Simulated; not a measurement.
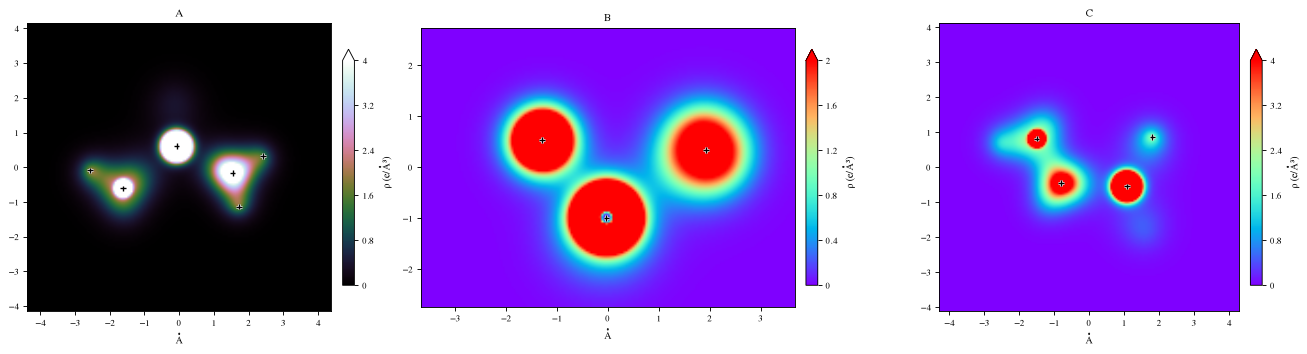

The total electron density of 3 systems, each on a plane through atoms (crosses mark nuclei in the plane).

Level of theory: RKS PBE0-D4/def2-TZVPP.

System 1: ClFSn···HCl, the plane of atoms Cl3, Sn1 and F5. The reactant side of a reaction path; geometry: PBE0-D4/def2-TZVP; core potentials replace the inner electrons of Sn.

```xyz
5

Sn    0.3505    1.2223   -0.6323
Cl    1.0449   -1.6271   -0.0171
Cl   -1.7557    0.6519   -1.5362
H     0.4636   -0.9599    0.9482
F    -0.1033    0.7127    1.2375
```

System 2: CH8AlNO, the plane of atoms C3, Al1 and N4. The product side of a reaction path; geometry: PBE0-D4/def2-TZVP.

```xyz
12

Al   -0.4334    0.4337    0.0736
O     1.5608    0.9637    0.0084
C    -0.1632   -1.3582    0.8465
N    -1.0772    0.4938   -1.5907
H     1.6872    1.6973    0.6210
H    -0.7766    1.7074    0.9918
H     2.1451    0.2494    0.2852
H     0.3808   -1.3400    1.7976
H     0.3817   -2.0283    0.1704
H    -1.1225   -1.8446    1.0505
H    -1.1407   -0.2920   -2.2164
H    -1.4422    1.3180   -2.0382
```

System 3: CH9AlAsN, the plane of atoms Al1, N2 and C3. A transition-state structure; geometry: PBE0-D4/def2-TZVP.

```xyz
13

Al   -0.3472    0.4225    1.4318
N     0.6209   -0.6973    0.2559
C    -0.0345   -1.7650   -0.4861
H    -1.8745    0.0260    1.6045
H     0.5796    1.0620    2.5514
H     0.6385    0.5506   -0.6937
As   -0.1473    2.0298   -0.6097
H     1.5478   -0.9749    0.5552
H    -0.9448   -1.3761   -0.9537
H    -0.3353   -2.6100    0.1431
H     0.6046   -2.1480   -1.2872
H     0.7953    3.1886   -0.7704
H    -1.1026    2.2920   -1.7411
```

**Match each panel to its system.**

Panel A is system 2, CH8AlNO: the plane holds Al, C, N and H. Al–N (1.79 Å): ρ is about 0.83 e/Å³ halfway. Panel B is system 1, ClFSn···HCl: the plane holds Sn, Cl and F. Sn–F (1.99 Å): ρ is about 0.72 e/Å³ halfway. Panel C is system 3, CH9AlAsN: the plane holds Al, N, C and H. C–N (1.46 Å): the density is about 1.9 e/Å³ at the midpoint.

Timing: 3 timed runs behind this (PBE0-D4/def2-TZVPP; inputs of 5 to 13 atoms) needed 1.9 to 2.7 s of wall time each, on 4 to 8 threads of Arm Neoverse V2 or virtual AMD Turin. Launch command of the longest: `dft run in.yaml --threads 4 --pin off --events-out ev --progress --plain --max-ram 9574MiB`. The hosts were shared with other jobs. The program was a development build.
